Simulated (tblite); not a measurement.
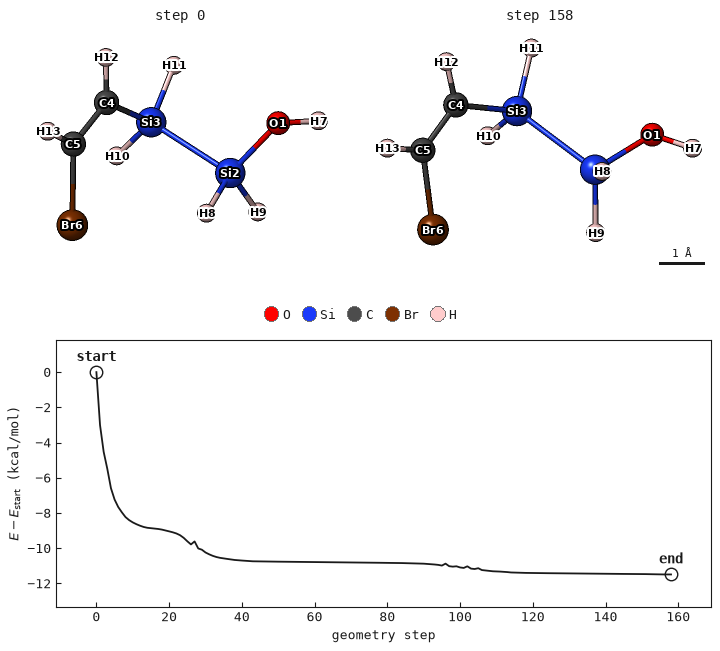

First and last geometry of a relaxation of C2H7BrOSi2, with the history of the run. The picture is a ball-and-stick view, seen at a tilt.

The calculation used GFN2-xTB geometry optimisation, gas phase in tblite. 

> Read the history and describe the run.

It converged. The largest move after the best rigid fit is that of H8, 1.36 Å. Largest moves by element: H 1.36 Å, O 1.21 Å, Si 0.36 Å, C 0.34 Å, Br 0.24 Å. Near-neighbour distances that change, for instance: Si3–Br6 3.255 → 3.401 Å, Si2–Si3 2.235 → 2.306 Å, O1–Si2 1.691 → 1.630 Å, O1–H7 0.986 → 0.953 Å. Among the angles between lasting bonds that change: Br6–C5–H13 121.1° → 111.7°, Si3–Si2–H8 106.2° → 115.4°, Si2–Si3–H11 107.7° → 116.5°. Among other motions, groups turn about O1–Si2 by about 65°, Si2–Si3 by about 60°. The energy falls by 11.5 kcal/mol in 158 geometry steps. The run took 1.1 s on 1 thread of Arm Neoverse V1 (shared host).

| step | E − E(0), kcal/mol |
| --- | --- |
| 0 | 0.00 |
| 1 | -3.01 |
| 2 | -4.53 |
| 3 | -5.49 |
| 4 | -6.59 |
| 5 | -7.23 |
| 6 | -7.66 |
| 7 | -7.96 |
| 8 | -8.23 |
| 9 | -8.40 |
| 10 | -8.53 |
| 18 | -8.94 |
| 26 | -9.78 |
| 33 | -10.50 |
| 41 | -10.71 |
| 49 | -10.76 |
| 57 | -10.78 |
| 65 | -10.79 |
| 72 | -10.81 |
| 80 | -10.83 |
| 88 | -10.86 |
| 96 | -10.87 |
| 103 | -11.16 |
| 111 | -11.32 |
| 119 | -11.40 |
| 127 | -11.42 |
| 135 | -11.44 |
| 142 | -11.46 |
| 150 | -11.46 |
| 158 | -11.49 |
